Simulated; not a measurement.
CH₇BS: several calculations on one system

Part 1: Relaxation

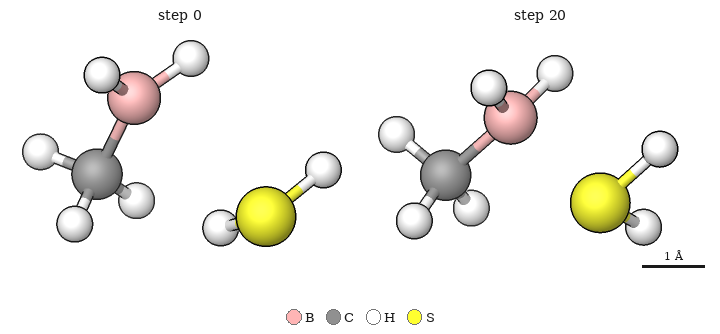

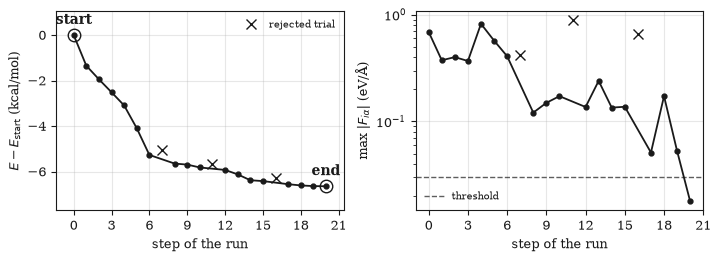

First and last geometry of a relaxation of CH7BS, with the history of the run. Style: ball-and-stick. Shown from a free direction.

The run was meant to prepare an end point of a later path (reaction) calculation, from a guessed geometry; whether the relaxed structure still is that end point isn't judged here.

The calculation used RKS B3LYP/def2-SVPD.

Input
```yaml
crystal:
  periodic: [false, false, false]
  atoms:
    - { symbol: B, position_ang: [0.089286, 0.157018, 0.239478] }
    - { symbol: C, position_ang: [0.034252, 0.24464, 1.824108] }
    - { symbol: H, position_ang: [-0.901757, -0.088471, 2.298932] }
    - { symbol: H, position_ang: [0.890994, -0.251473, 2.311349] }
    - { symbol: H, position_ang: [0.147188, 1.313546, 2.092728] }
    - { symbol: H, position_ang: [1.14204, 0.266255, -0.339114] }
    - { symbol: H, position_ang: [-0.924512, 0.074254, -0.407194] }
    - { symbol: S, position_ang: [-0.054774, -2.913578, 0.514179] }
    - { symbol: H, position_ang: [-1.237143, -2.854173, -0.145749] }
    - { symbol: H, position_ang: [-0.463274, -1.988917, 1.452784] }
basis:
  gaussian: { orbitals: def2-SVPD }
hamiltonian:
  xc: b3lyp
relax:
  f_tol: 0.03
  max_steps: 50
```

Launched with:
```bash
dft run input.yaml --threads 4 --pin off --max-ram 5120MiB --backend cpu --events-out ev --progress --plain --runs-dir out
```

> What do the curves and the structures tell?

It converged. The energy falls by 6.65 kcal/mol in 17 accepted moves (20 points after the start). The largest force component goes from 0.69 to 0.018 eV/Å. The line search rejected the trial steps at points 7, 11, 16 of the run, counted from 0. The largest move after the best rigid fit is that of H10, 1.05 Å. Largest moves by element: H 1.05 Å, S 0.57 Å, B 0.42 Å, C 0.19 Å. Among the contacts that change: B1–S8 3.086 → 2.165 Å, S8–H10 1.379 → 1.356 Å, B1–C2 1.588 → 1.599 Å, B1–H6 1.206 → 1.216 Å. Among the angles between lasting bonds that change: H6–B1–H7 118.9° → 114.8°, C2–B1–H6 120.3° → 117.2°, C2–B1–H7 120.7° → 117.8°.

```tsv
step	E − E(0), kcal/mol	largest force component, eV/Å	note
0	0.00	0.6891	
1	-1.35	0.3742	
2	-1.95	0.4004	
3	-2.52	0.3683	
4	-3.10	0.8215	
5	-4.10	0.5719	
6	-5.27	0.4083	
7	-5.04	0.4189	rejected
8	-5.65	0.1209	
9	-5.69	0.1493	
10	-5.82	0.1725	
11	-5.66	0.8938	rejected
12	-5.93	0.1365	
13	-6.12	0.2398	
14	-6.38	0.1347	
15	-6.42	0.1372	
16	-6.30	0.6552	rejected
17	-6.56	0.0511	
18	-6.61	0.1726	
19	-6.64	0.0528	
20	-6.65	0.0178
```

Part 2: Relaxation

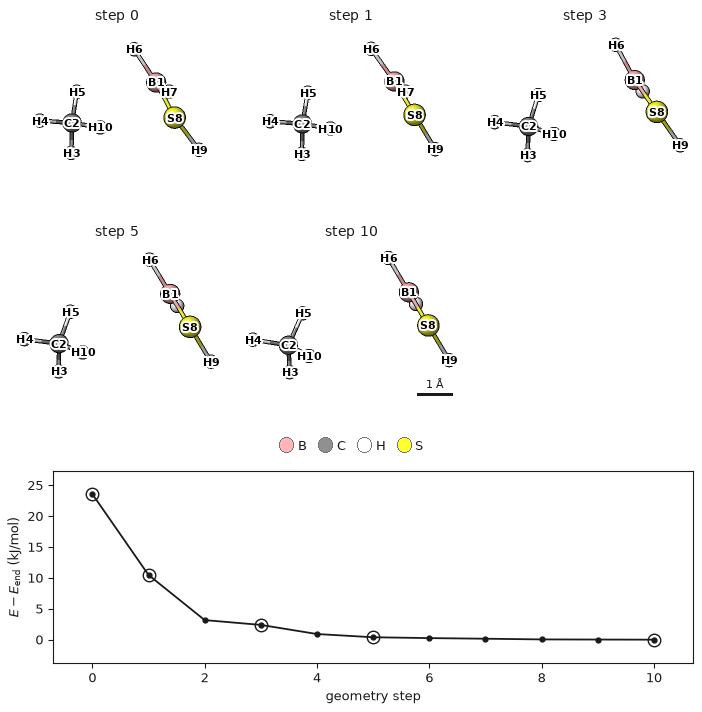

Frames of a relaxation of CH₇BS, marked on the history of the run. Style: ball-and-stick. Shown at a tilt.

The run was meant to prepare an end point of a later path (reaction) calculation, from a guessed geometry; whether the relaxed structure still is that end point isn't judged here.

All numbers below come from RKS B3LYP/def2-SVPD. (no spin polarisation; force threshold 0.03 eV/Å; at most 50 steps)

What happens along the run?

H10 moves most after the best rigid fit: 0.82 Å. Largest moves by element: H 0.82 Å, S 0.63 Å, B 0.60 Å, C 0.56 Å. Some distances before and after: B1–S8 1.853 → 1.781 Å, C2–H10 1.105 → 1.099 Å. Over 10 geometry steps the energy falls by 23.6 kJ/mol. The largest force component goes from 1.2 to 0.024 eV/Å. From step 0 to 1: S8 moves most (0.19 Å), energy −13.1 kJ/mol. From step 1 to 3: H atoms move most (0.35 Å), energy −8.09 kJ/mol. From step 3 to 5: H10 moves most (0.12 Å), energy −2.00 kJ/mol. From step 5 to 10: H10 moves most (0.25 Å), energy −0.39 kJ/mol.

```csv
step,"E − E(0), kJ/mol","largest force component, eV/Å"
0,0.00,1.1560
1,-13.10,0.7308
2,-20.41,0.3048
3,-21.19,0.4399
4,-22.67,0.2362
5,-23.19,0.0744
6,-23.32,0.0316
7,-23.42,0.0387
8,-23.54,0.0531
9,-23.56,0.0491
10,-23.58,0.0236
```

Part 3: Path

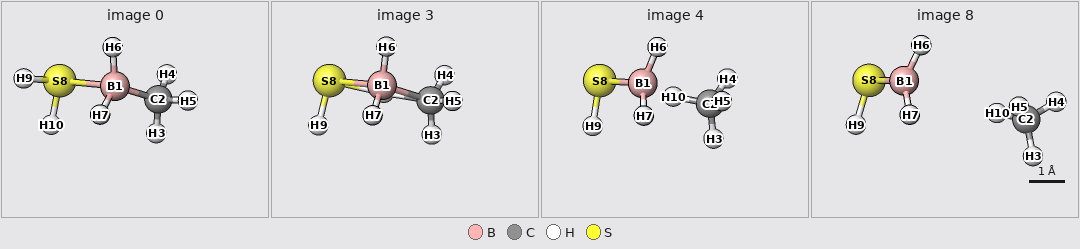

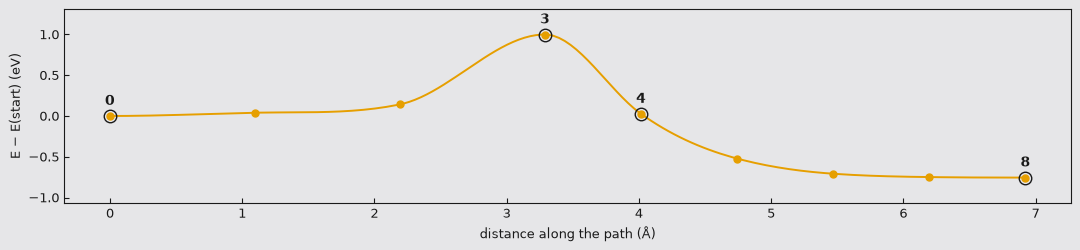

NEB run on CH$_{7}$BS. Images are numbered from 0 (start) to 8 (end). The picture is a ball-and-stick view, seen from a free direction.

Level of theory: RKS B3LYP/def2-SVPD. Run with 7 movable images; climbing image; force threshold 0.03 eV/Å; iteration limit 60; starting path through a guess of the saddle point.

### Describe the mechanism and the energy profile.

Breaking: B1–C2 (1.60 → 1.75 at the top → 3.97 Å), S8–H10 (1.36 → 1.64 at the top → 3.91 Å). Forming: C2–H10 (3.35 → 1.47 at the top → 1.10 Å). The energy climbs by 1.00 eV to image 3 and then falls by 1.75 eV, so the end point sits at −0.76 eV. The band converged in 17 iterations. The largest component of the band force went from 15 to 0.027 eV/Å. The climbing image converged on the top of the path. Its vibrational analysis gives one imaginary mode (1023i cm⁻¹), as a transition state must have.

Cost: 89 s on 4 threads of Intel(R) Xeon(R) 6975P-C (Granite Rapids), on a shared host, peak memory 0.28 GiB.
